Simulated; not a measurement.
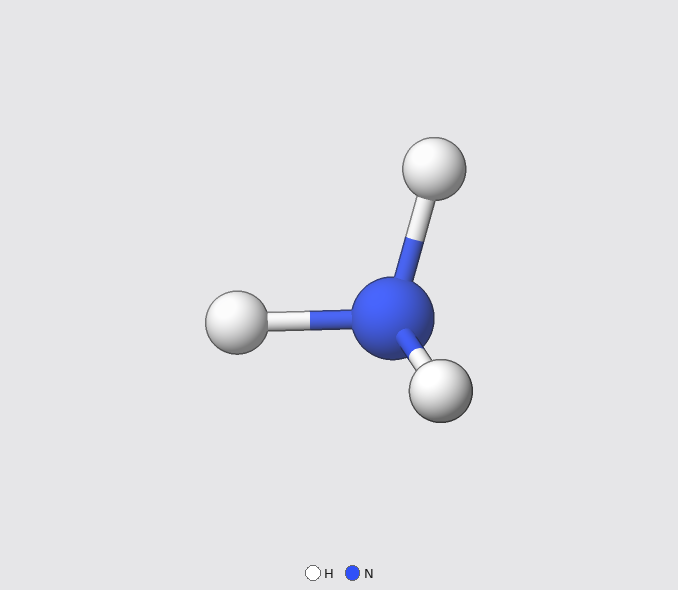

Every bond is drawn as one stick, whatever its order.

Count the atoms of each element.

Answer. NH3, 4 atoms: 1 nitrogen and 3 hydrogen.

How many bonds of each kind are drawn?

Answer. 3 N–H. Sticks follow a distance rule.

The parts below concern this one geometry. Atoms keep their numbers from picture to picture. The geometry was computed by an optimisation with PBE0-D4/def2-TZVP.

Vibrations

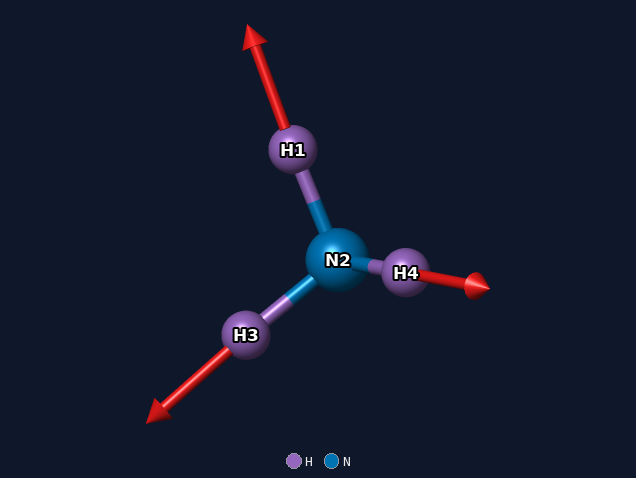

The arrows show one normal mode. Harmonic vibrations computed with RKS PBE0-D4/def2-TZVP at a stationary point of the same level.

What kind of motion is it?

Answer. Mostly in-phase stretching of 3 N–H bonds.

Estimate its harmonic wavenumber.

Answer. 3502 cm⁻¹; it is mode 4 of 6 counted from the lowest.

Thermal motion

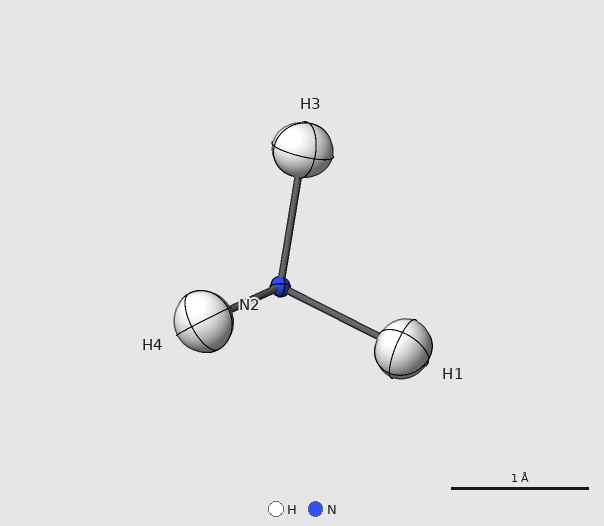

Displacement ellipsoids at the 50 % level, enlarged 2 times, from the internal vibrations of the free molecule (harmonic, no overall translation or rotation; no half-axis is drawn under 0.075 Å). Vibrations computed with RKS PBE0-D4/def2-TZVP. Temperature: 0 K (zero-point motion alone).

Which atom has the largest mean-square displacement?

Answer. H1, H3, H4, with U_eq = 0.0051 Å².

List U_eq and the three principal root-mean-square amplitudes for each kind of atom.

```csv
atom,U_eq (Å²),rms amplitudes (Å)
"H1, H3, H4",0.0051,"0.066, 0.073, 0.074"
N2,0.00011,"0.008, 0.008, 0.014"
```

Charges

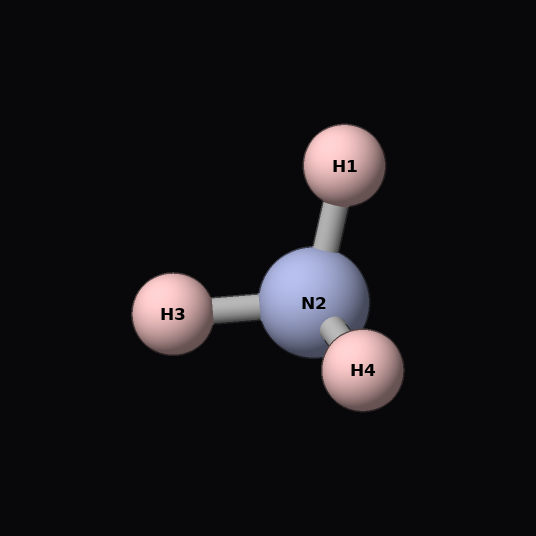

The questions are on Mulliken charges. Method: RKS PBE0-D4/def2-TZVP.

List the Mulliken charges.

```json
{"atom": "H1", "value (e)": "0.23"}
{"atom": "N2", "value (e)": "−0.70"}
{"atom": "H3", "value (e)": "0.23"}
{"atom": "H4", "value (e)": "0.23"}
```

Mulliken values depend strongly on the basis set and can even reverse the polarity of a bond.

Wall time of the runs with 4 atoms in the input: PBE0-D4/def2-TZVP relaxation, 0.7 s; PBE0-D4/def2-TZVP vibrational analysis, 1.1 s. They ran on 8 threads of Arm Neoverse V1. Launch command: `dft run in.yaml --threads 8 --pin off --events-out ev --progress --plain --max-ram 19148MiB`. This isn't a like-for-like benchmark. The hosts were shared, so the times are rough. The program was a development build.
